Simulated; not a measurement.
## Run report: InCl$_{2}$, geometry relaxation

InCl$_{2}$, multiplicity 2, computed with B3LYP/def2-SVP, UKS, core potentials def2-SVP.

Figures and captions count atoms from 1; the log counts them from 0 in places.

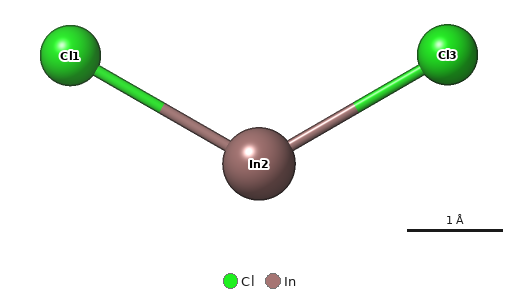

**Figure 1.** The structure as given in the input (ball-and-stick view, seen on its broad side; atoms are numbered from 1 in the order of the input). Sticks mark near contacts. Bond lengths as drawn: Cl–In 2.29 Å.

## Input file
```yaml
crystal:
  periodic: [false, false, false]
  atoms:
    - {symbol: Cl, position_ang: [-0.202900, 0.521500, 2.213600]}
    - {symbol: In, position_ang: [0.014400, -0.014800, -0.005300]}
    - {symbol: Cl, position_ang: [-0.772000, 1.418300, -1.613200]}
basis:
  gaussian:
    orbitals: def2-SVP
magnetization:
  spin_polarized: true
  initial_magnetization: 1
hamiltonian:
  xc: {name: B3LYP}
relax: {}
```

Command:
```bash
dft run run.yaml --threads 1 --pin off --max-ram 3480MiB --events-out events.jsonl --progress --plain --runs-dir runs
```

## The program's output
```
The last accepted step is kept in runs//last_step.txt (removed where the run ends without a failure and the disk answers)
Functional definition: B3LYP
  name "B3LYP"
  parameter a0 = 0.2
  parameter ax = 0.72
  parameter ac = 0.81
  exchange = (1 - a0 - ax)*slater_x + ax*b88_x + a0*exact_x
  correlation = (1 - ac)*vwn_rpa_c + ac*lyp_c
703 factors; integrals over basis functions are off by at most 2.3e-4 eV
mean field evaluation 1: about -30214.5443 eV, gradient 1.4e1 eV
mean field evaluation 2: about -30212.7997 eV, gradient 2.3e1 eV
mean field evaluation 4: about -30215.8720 eV, gradient 4.5e-1 eV
mean field evaluation 8: about -30215.8738 eV, gradient 6.7e-3 eV
mean field evaluation 16: about -30215.8738 eV, gradient 9.7e-6 eV
mean field -30215.87383030 eV, -1110.4128822085 hartree, gradient 9.7e-6 eV, S^2 0.752395; 0 other end points of the search recorded, 0 dependent functions left out
the calculation of the forces begins
reference -30215.87404288 eV, -1110.4128900208 hartree; 28, 27 occupied and 34, 35 virtual orbitals, 703 factors
relax step   1: F+E_penalty+E_count = -30215.87383030 eV  Δ(F+E_penalty+E_count) = +0.000e0 eV  max|allowed force component| = 1.500e0 eV/Å  Δτ_max = 0.0000 Å  (27 SCF iters, accepted)
these checks for a lower state are left out or cut short: starts, cluster_reference, orbital_swaps, neighbouring_geometries, increment
703 factors; integrals over basis functions are off by at most 2.8e-4 eV
mean field -30216.04019044 eV, -1110.4189958312 hartree, gradient 2.1e-5 eV, S^2 0.753338; 0 other end points of the search recorded, 0 dependent functions left out
the calculation of the forces begins
reference -30216.04040615 eV, -1110.4190037582 hartree; 28, 27 occupied and 34, 35 virtual orbitals, 703 factors
relax step   2: F+E_penalty+E_count = -30216.04019044 eV  Δ(F+E_penalty+E_count) = -1.664e-1 eV  max|allowed force component| = 2.138e-2 eV/Å  Δτ_max = 0.0925 Å  (29 SCF iters, accepted)
these checks for a lower state are left out or cut short: starts, cluster_reference, orbital_swaps, neighbouring_geometries, increment
703 factors; integrals over basis functions are off by at most 2.8e-4 eV
mean field -30216.04033659 eV, -1110.4190012020 hartree, gradient 6.5e-6 eV, S^2 0.753362; 0 other end points of the search recorded, 0 dependent functions left out
the calculation of the forces begins
reference -30216.04055248 eV, -1110.4190091357 hartree; 28, 27 occupied and 34, 35 virtual orbitals, 703 factors
relax step   3: F+E_penalty+E_count = -30216.04033659 eV  Δ(F+E_penalty+E_count) = -1.461e-4 eV  max|allowed force component| = 3.316e-3 eV/Å  Δτ_max = 0.0068 Å  (25 SCF iters, accepted)
703 factors; integrals over basis functions are off by at most 2.8e-4 eV
mean field evaluation 32: about -30216.0409 eV, gradient 2.3e-2 eV
```

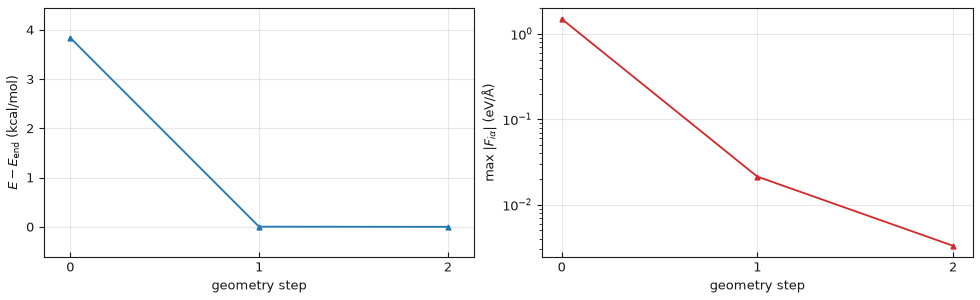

**Figure 2.** Progress of the relaxation, step by step (the first geometry is step 0 here and step 1 in the log).

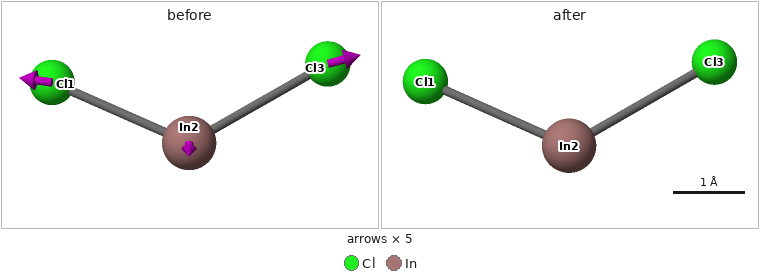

**Figure 3.** Before (left) and after (right) the relaxation, at one scale (ball-and-stick view, seen at a tilt). The pink arrows give the displacements, magnified 5 times. The largest moves after the best rigid fit, 0.098 Å, are those of Cl1 and Cl3. Largest moves by element: Cl 0.098 Å, In 0.045 Å. Distances before and after: Cl1–In2 2.293 → 2.409 Å. Over 2 geometry steps the energy falls by 3.84 kcal/mol. Largest force component: 1.5 eV/Å at the start, 0.0033 eV/Å at the end. (Atoms are counted from 1 in the order of the input.)

```
mean field -30216.04033659 eV, -1110.4190012020 hartree, gradient 6.5e-6 eV, S^2 0.753362; 1 other end points of the search recorded, 0 dependent functions left out
the calculation of the forces begins
reference -30216.04055248 eV, -1110.4190091357 hartree; 28, 27 occupied and 34, 35 virtual orbitals, 703 factors
Total energy: -30216.04055248 eV, -1110.4190091357 hartree
Atom 0 at    -0.199089     0.519301     2.311471 Å, force     0.001156    -0.002104     0.002415 eV/Å
Atom 1 at     0.034130    -0.053510    -0.017244 Å, force    -0.001456     0.002858     0.000901 eV/Å
Atom 2 at    -0.795541     1.459209    -1.699128 Å, force     0.000300    -0.000753    -0.003316 eV/Å
Dipole moment:     0.226726    -0.444866    -0.137977 e Å
```

## Trajectory as extended XYZ (Å, eV, eV/Å), 3 frames, from step=1 to step=3
```
3
Properties=species:S:1:pos:R:3:forces:R:3 step=1 energy=-30215.87383
Cl   -0.2029    0.5215    2.2136   -0.1573   0.3826   1.5000
In    0.0144   -0.0148   -0.0053    0.6986  -1.3706  -0.4225
Cl   -0.7720    1.4183   -1.6132   -0.5413   0.9880  -1.0775
3
Properties=species:S:1:pos:R:3:forces:R:3 step=2 energy=-30216.04019
Cl   -0.2010    0.5228    2.3060    0.0018  -0.0023   0.0214
In    0.0362   -0.0575   -0.0185    0.0027  -0.0053  -0.0014
Cl   -0.7957    1.4598   -1.6924   -0.0045   0.0076  -0.0200
3
Properties=species:S:1:pos:R:3:forces:R:3 step=3 energy=-30216.04034
Cl   -0.1991    0.5193    2.3115    0.0012  -0.0021   0.0024
In    0.0341   -0.0535   -0.0172   -0.0015   0.0029   0.0009
Cl   -0.7955    1.4592   -1.6991    0.0003  -0.0008  -0.0033
```

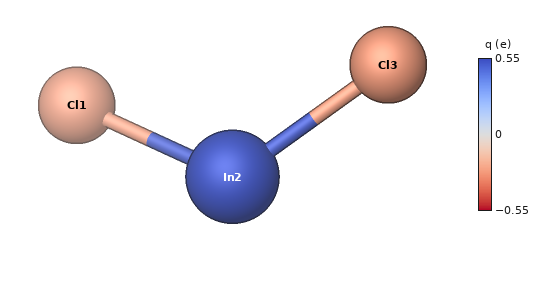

**Figure 4.** Mulliken charges, as the colour of each atom (ball-and-stick view, seen at a tilt; atoms are numbered from 1 in the order of the input). By element: Cl −0.26 and In +0.52 e.

## Summary

- outcome: converged
- total energy: −1110.419009 hartree
- basis functions: 62
- largest force: 0.003 eV/Å
- ⟨S²⟩: 0.753
- SCF solution under orbital rotations: stable
- dipole moment: 2.49 D
- hardware: 1 thread of Intel Xeon (Sapphire Rapids), 32 GiB of memory available, shared host
- wall time: 10 s
- peak memory: 0.2 GiB
